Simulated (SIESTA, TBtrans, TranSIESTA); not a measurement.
# two Ag(100) faces with their outer planes 3.7 Å apart: electron transport, part 5 of 5

How does two Ag(100) faces with their outer planes 3.7 Å apart carry current as the voltage rises? The current runs along the third cell vector; the first and last atoms are layers of the leads.

SIESTA 5.4.2, TranSIESTA 5.4.2 and TBtrans 5.4.2; PBEsol, numerical atomic orbitals (DZP), PseudoDojo norm-conserving files converted to PSML; Green functions with half-infinite leads (the session's first sound run).

So far, transmission at the Fermi level: step 4 (T(E) at 0 V) 0.391; step 8 (bias 0.5 V) 0.387; step 10 (bias 0.75 V) 0.377; step 12 (bias 1 V) 0.376; step 14 (bias 1.25 V) 0.377.

### 15. The open system under bias, bias 1.5 V

This step: PBEsol, numerical atomic orbitals (DZP), PseudoDojo norm-conserving files converted to PSML; open system by non-equilibrium Green functions (TranSIESTA 5.4.2).

The bias moves on to 1.5 V from the last converged density.

File DEV.fdf:

```
SystemLabel DEV
NumberOfAtoms 12
NumberOfSpecies 1
%block ChemicalSpeciesLabel
  1 47 Ag
%endblock ChemicalSpeciesLabel
LatticeConstant 1.0 Ang
%block LatticeVectors
  2.934493 0.000000 0.000000
  0.000000 2.934493 0.000000
  0.000000 0.000000 26.525000
%endblock LatticeVectors
AtomicCoordinatesFormat Ang
%block AtomicCoordinatesAndAtomicSpecies
  0.000000 0.000000 1.037500 1
  1.467247 1.467247 3.112500 1
  0.000000 0.000000 5.187500 1
  1.467247 1.467247 7.262500 1
  0.000000 0.000000 9.337500 1
  1.467247 1.467247 11.412500 1
  0.000000 0.000000 15.112500 1
  1.467247 1.467247 17.187500 1
  0.000000 0.000000 19.262500 1
  1.467247 1.467247 21.337500 1
  0.000000 0.000000 23.412500 1
  1.467247 1.467247 25.487500 1
%endblock AtomicCoordinatesAndAtomicSpecies
XC.Functional GGA
XC.Authors PBEsol
PAO.BasisSize DZP
PAO.EnergyShift 0.01 Ry
PAO.SplitNorm 0.15
Mesh.Cutoff 300 Ry
ElectronicTemperature 300 K
Spin non-polarized
MaxSCFIterations 120
SCF.MustConverge true
SCF.DM.Tolerance 0.002
SCF.H.Tolerance 0.03 eV
TS.SCF.DM.Tolerance 0.0001
TS.SCF.H.Tolerance 3.675e-04 Ry
SCF.Mixer.Method Pulay
SCF.Mixer.Weight 0.05
SCF.Mixer.History 4
WriteMullikenPop 1
%block kgrid.MonkhorstPack
  10 0 0 0.0
  0 10 0 0.0
  0 0 2 0.0
%endblock kgrid.MonkhorstPack
%block TS.Elecs
  Left
  Right
%endblock TS.Elecs
%block TS.Elec.Left
  HS ELEC.TSHS
  DM-init bulk
  chemical-potential Left
  semi-inf-direction -A3
  electrode-position 1
  bulk true
  Eta 0.0001 eV
  Out-of-core true
  tbt.Out-of-core false
%endblock TS.Elec.Left
%block TS.Elec.Right
  HS ELEC.TSHS
  DM-init bulk
  chemical-potential Right
  semi-inf-direction +A3
  electrode-position end -1
  bulk true
  Eta 0.0001 eV
  Out-of-core true
  tbt.Out-of-core false
%endblock TS.Elec.Right
%block TS.ChemPots
  Left
  Right
%endblock TS.ChemPots
%block TS.ChemPot.Left
  mu V/2
  contour.eq
    begin
      C-Left
      T-Left
    end
%endblock TS.ChemPot.Left
%block TS.Contour.C-Left
  part circle
  from -110.0 eV + V/2 to -10 kT + V/2
  points 40
  method g-legendre
%endblock TS.Contour.C-Left
%block TS.Contour.T-Left
  part tail
  from prev to inf
  points 10
  method g-fermi
%endblock TS.Contour.T-Left
%block TS.ChemPot.Right
  mu -V/2
  contour.eq
    begin
      C-Right
      T-Right
    end
%endblock TS.ChemPot.Right
%block TS.Contour.C-Right
  part circle
  from -110.0 eV - V/2 to -10 kT - V/2
  points 40
  method g-legendre
%endblock TS.Contour.C-Right
%block TS.Contour.T-Right
  part tail
  from prev to inf
  points 10
  method g-fermi
%endblock TS.Contour.T-Right
TS.Elecs.Neglect.Principal true
TS.Contours.Eq.Pole 2.5 eV
%block TS.Contours.nEq
  neq
%endblock TS.Contours.nEq
%block TS.Contour.nEq.neq
  part line
  from -|V|/2 - 5 kT to |V|/2 + 5 kT
  delta 0.02 eV
  method mid-rule
%endblock TS.Contour.nEq.neq
Diag.ParallelOverK true
SaveElectrostaticPotential true
DM.UseSaveDM true
SolutionMethod transiesta
TS.Voltage 1.5 eV
TS.SCF.dQ.Converge false
TS.Contours.nEq.Eta 0.005 eV
```

Launch:

```
$ OMP_NUM_THREADS=1 mpirun -n 8 siesta DEV.fdf > main.scf1.5.out
```

The program printed:

```text
[...]
initatomlists: Number of atoms, orbitals, and projectors:     12   228   216
siesta: k-grid: Number of k-points = 116
ts: Voltage                                         =    1.5000 Volts
Attempting to read DM, EDM from TSDE file... Succeeded...
InitMesh: MESH = 32 x 32 x 288 = 294912
[...]
iscf     Eharris(eV)        E_KS(eV)     FreeEng(eV)     dDmax    Ef(eV) dHmax(eV)
[...]
ts-scf:   38   -61604.201686   -61604.195649   -61604.195649  0.000315 -2.967931  0.005019
ts-q:    75.678    75.635     0.357    75.635     0.330  0.175E-03
[...]
ts-scf:   40   -61604.191689   -61604.193203   -61604.193203  0.000064 -2.967931  0.005014
ts-q:    75.678    75.635     0.357    75.635     0.330  0.105E-03
ts-scf:   41   -61604.185257   -61604.189247   -61604.189247  0.000071 -2.967931  0.003012
[...]
SCF Convergence by DM+H criterion
max |DM_out - DM_in|         :     0.0000712497
max |H_out - H_in|      (eV) :     0.0030121961
     Q(TS) - Q(dev)          :     0.0001048360
SCF cycle converged after 41 iterations
Total charge                  [Q]  :    228.00010
Excess charge                [dQ]  :  1.04836E-04
siesta:         Total =  -50564.089491
siesta:         Fermi =      -2.967931
Job completed
```

Wall time 6.5 min (8 MPI ranks of Arm Neoverse V2, shared host); peak memory 1.4 GiB.

Electrostatic, planar mean. Table of potential energy less that at 0 V, bias 1.5 V by z:

```
z (Å)  potential energy less that at 0 V, bias 1.5 V (eV)
    0                                               0.750
    2                                               0.755
    4                                               0.760
    6                                               0.765
    8                                               0.757
   10                                               0.607
   12                                               0.568
   14                                              -0.319
   16                                              -0.523
   18                                              -0.735
   20                                              -0.771
   22                                              -0.767
   24                                              -0.762
   26                                              -0.757
```

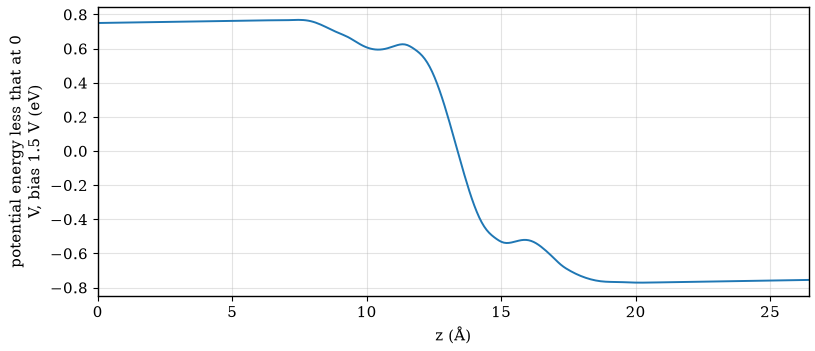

Potential energy less that at 0 V, bias 1.5 V, plotted against z.

The open region is not held to a fixed charge; it ends 1.1e-4 electron over neutrality, which is small. Between means over 1.5 Å inside either lead (below z = 11.4 and above 15.1 Å) the potential energy changes by 76.1 % of the bias.

### 16. Comparing the runs

The series side by side:

```csv
bias (V),excess charge of the open region (e)
0.25,1.53e-4
0.5,1.88e-4
0.75,1.93e-4
1,1.20e-4
1.25,1.34e-5
1.5,1.05e-4
```

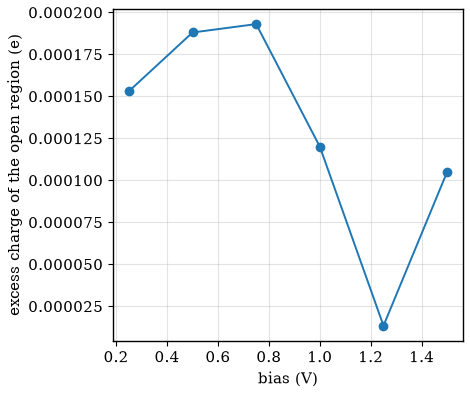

The series as plots.

The runs together. Potential energy less that at 0 V against z:

| z (Å) | 0.25 (eV) | 0.5 (eV) | 0.75 (eV) | 1 (eV) | 1.25 (eV) | 1.5 (eV) |
| --- | --- | --- | --- | --- | --- | --- |
| 0 | 0.125 | 0.250 | 0.375 | 0.500 | 0.625 | 0.750 |
| 5 | 0.128 | 0.255 | 0.382 | 0.508 | 0.634 | 0.763 |
| 10 | 0.104 | 0.208 | 0.315 | 0.420 | 0.513 | 0.607 |
| 15 | -0.0901 | -0.157 | -0.110 | -0.230 | -0.448 | -0.531 |
| 20 | -0.128 | -0.256 | -0.385 | -0.514 | -0.644 | -0.771 |
| 25 | -0.127 | -0.253 | -0.379 | -0.506 | -0.633 | -0.759 |

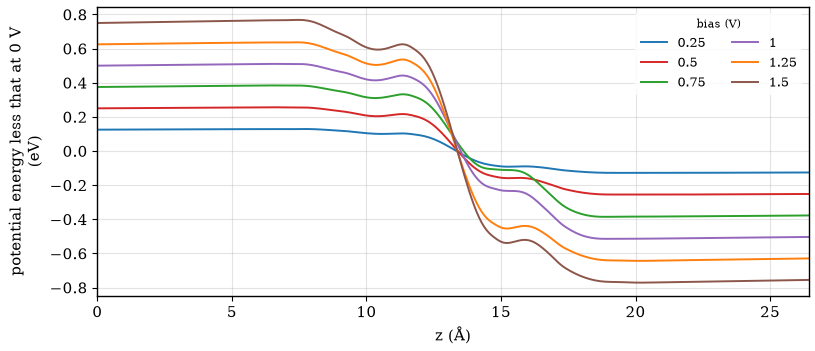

Potential energy less that at 0 V against z.

### 17. Transmission and current under bias, bias 1.5 V

This step: PBEsol, numerical atomic orbitals (DZP), PseudoDojo norm-conserving files converted to PSML; open system by non-equilibrium Green functions (TBtrans 5.4.2).

File TBT.fdf:

```
TS.Voltage 1.5 eV
%block TBT.k
  18 0 0 0.0
  0 18 0 0.0
  0 0 1 0.0
%endblock TBT.k
%block TBT.Contour.line
  from -1.02 eV to 1.02 eV
  delta 0.04 eV
  method mid-rule
%endblock TBT.Contour.line
TBT.T.Bulk true
TBT.DOS.Gf true
TBT.T.Eig 0
TBT.Elecs.Eta 0.0001 eV
%include DEV.fdf
```

Launch:

```
$ OMP_NUM_THREADS=1 mpirun -n 8 tbtrans TBT.fdf > main.tbt1.5.out
```

The program printed:

```text
[set-up: chosen lines alone; mixer, timer, moment and ruler lines and repeats of a warning are left out throughout]
                           *  WELCOME TO TBtrans  *
reinit: Reading from file TBT.fdf
reinit: System Label: DEV
tbt: Number of transport k-points = 164
tbt: Electronic temperature (reference)             =  300.0000 K
tbt: Voltage                                        =    1.5000 Volts
tbt:           >> Electrodes <<
tbt: >> Left
tbt:   Chemical shift                               =    0.750000 eV
[...]
tbt:   Chemical shift                               =   -0.750000 eV
tbt:   Electronic temperature                       =  300.000000 K
tbt:   Electrode self-energy imaginary Eta          =  0.1000E-03 eV
ts:              >> TBtrans contour <<
 Left principal cell is perfect!
 Right principal cell is perfect!
Region (4): [A]-device
  [ 5 -- 8 ]
  [ 1 -- 4 ]
  [ 5 -- 7 ]
  [ 9 -- 12 ]
  [ 6 -- 8 ]
Region (3): [TRI] device region
tbt: [memory] sum of electrode and sparse: 4.421 MB
tbt: Estimated file size of DEV.TBT.nc: 7.379 MB
[...]
Currents (ensure entire Fermi function window):
Left -> Right, V [V] / I [A]:  1.50000     V / 0.213905E-04 A
Left -> Right, V [V] / P [W]:  1.50000     V / -.149779E-04 W
```

Run time: 66 s. Hardware: 8 MPI ranks; peak memory 0.35 GiB.

One spin; bias 1.5 V. Transmission against energy, zero at the mean Fermi level:

```
energy (eV)  transmission
     -1.000         0.265
     -0.880         0.276
     -0.760         0.287
     -0.640         0.304
     -0.520         0.316
     -0.400         0.331
     -0.280         0.344
     -0.160         0.358
     -0.040         0.366
      0.000         0.367
      0.040         0.372
      0.160         0.385
      0.280         0.393
      0.400         0.405
      0.520         0.418
      0.640         0.430
      0.760         0.437
      0.880         0.446
      1.000         0.454
```

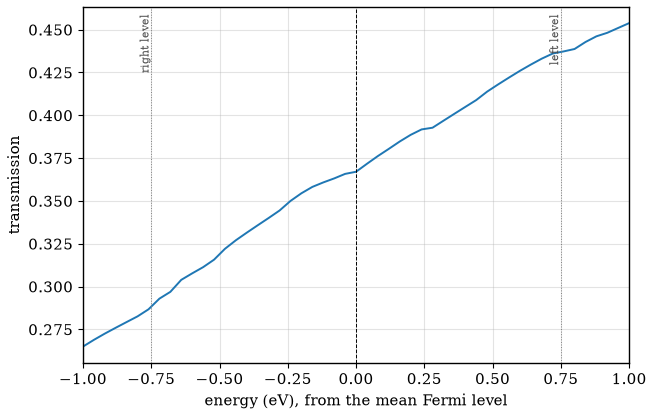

Transmission against energy.

The current is 42.8 μA for both spins, so I/V is 0.368 G0. TBtrans prints one spin, half of that. By hand: Landauer's sum over the window from -0.75 to 0.75 eV: T at five even points is 0.288, 0.334, 0.367, 0.402, 0.437, Simpson's rule gives a mean of 0.367, and I ≈ 77.48 µS × 0.367 × 1.5 V = 42.7 μA, with sharp Fermi edges.

### 18. The series together

Results by setting:

```
bias (V)  current (A, both spins)
    0.25                  7.55e-6
     0.5                  1.50e-5
    0.75                  2.18e-5
       1                  2.88e-5
    1.25                  3.61e-5
     1.5                  4.28e-5
```

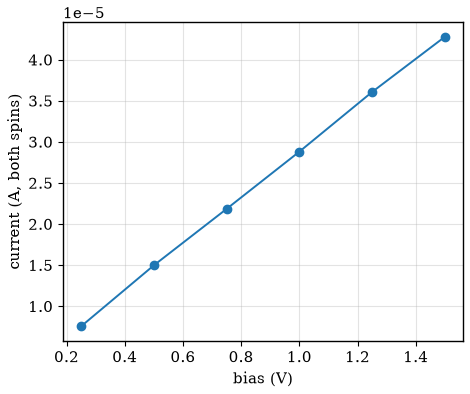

The series as plots.

The runs together. The transmission by energy, zero at the mean Fermi level:

| energy (eV) | 0.25 | 0.5 | 0.75 | 1 | 1.25 | 1.5 |
| --- | --- | --- | --- | --- | --- | --- |
| -1.000 | 0.277 | 0.274 | 0.266 | 0.265 | 0.267 | 0.265 |
| -0.800 | 0.298 | 0.295 | 0.287 | 0.285 | 0.287 | 0.283 |
| -0.600 | 0.320 | 0.317 | 0.309 | 0.308 | 0.310 | 0.308 |
| -0.400 | 0.342 | 0.339 | 0.331 | 0.330 | 0.333 | 0.331 |
| -0.200 | 0.365 | 0.363 | 0.354 | 0.353 | 0.356 | 0.354 |
| 0.000 | 0.390 | 0.387 | 0.377 | 0.376 | 0.377 | 0.367 |
| 0.200 | 0.414 | 0.410 | 0.400 | 0.392 | 0.391 | 0.389 |
| 0.400 | 0.438 | 0.428 | 0.411 | 0.409 | 0.407 | 0.405 |
| 0.600 | 0.450 | 0.443 | 0.431 | 0.424 | 0.428 | 0.426 |
| 0.800 | 0.469 | 0.455 | 0.447 | 0.445 | 0.448 | 0.439 |
| 1.000 | 0.478 | 0.475 | 0.467 | 0.462 | 0.460 | 0.454 |

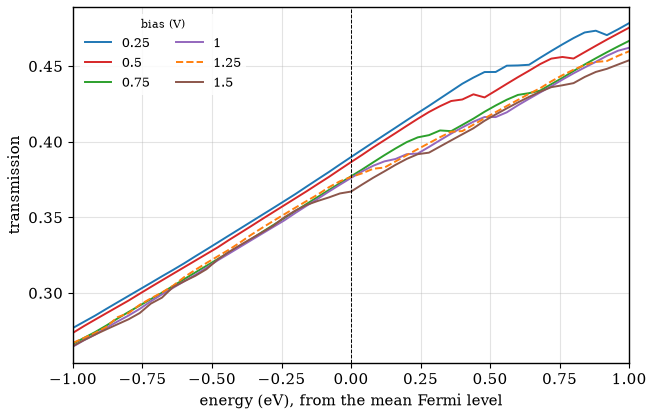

Transmission, plotted against energy.

### 19. The I-V curve

This step: PBEsol, numerical atomic orbitals (DZP), PseudoDojo norm-conserving files converted to PSML; open system by non-equilibrium Green functions (SIESTA post-processed).

The currents of all voltages are gathered, beside the estimate that a fixed zero-bias T(E) would give.

Current through one cell, both spins against bias:

```csv
bias (V),self-consistent (μA),from the zero-bias transmission (μA)
0.000,0,0
0.250,7.55,7.57
0.500,15.0,15.1
0.750,21.8,22.7
1.000,28.8,30.3
1.250,36.1,37.9
1.500,42.8,45.4
```

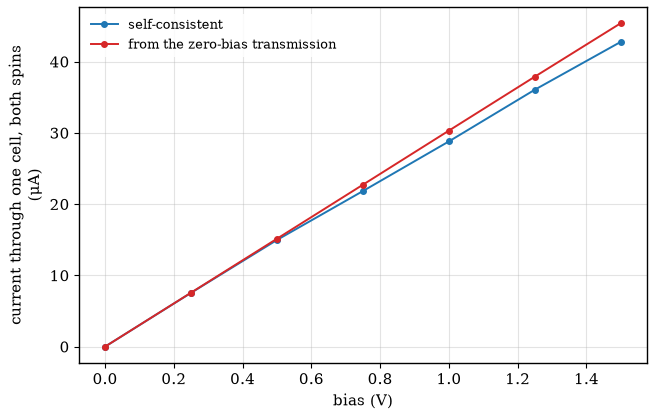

Current through one cell, both spins against bias.

### 20. Results

| Item | Value |
| --- | --- |
| conductance, first run | 0.391 G₀ |
| current at 1.5 V, first run | 42.8 μA |

**Reading.** The junction conducts 0.391 G0 at zero bias and carries 42.8 μA at 1.5 V. The junction passes 43 % of what the lead's channels allow. At 1.5 V the self-consistent current is 0.94 times what the zero-bias transmission gives. At 1.5 V, 76 % of the bias drops between the leads' faces. The geometry stands as built, unrelaxed. The transverse mesh and the energy step were not refined, so the conductance is not shown to be converged. TranSIESTA warns that the electrodes have fewer than the 20 k-points along the current that it recommends.

[Logs are printed without paths, hosts, clocks, repeated set-up lines and the standing remarks that a program may print on its own settings, such as how far it seeks lower states.]

[Hosts, paths, dates, database ids (printed as entryN), source tags and the programs' standing remarks are cut or masked in the printed files.]

[The hand estimate by Mott's formula is printed only where it lies within 25 % of the full integral.]
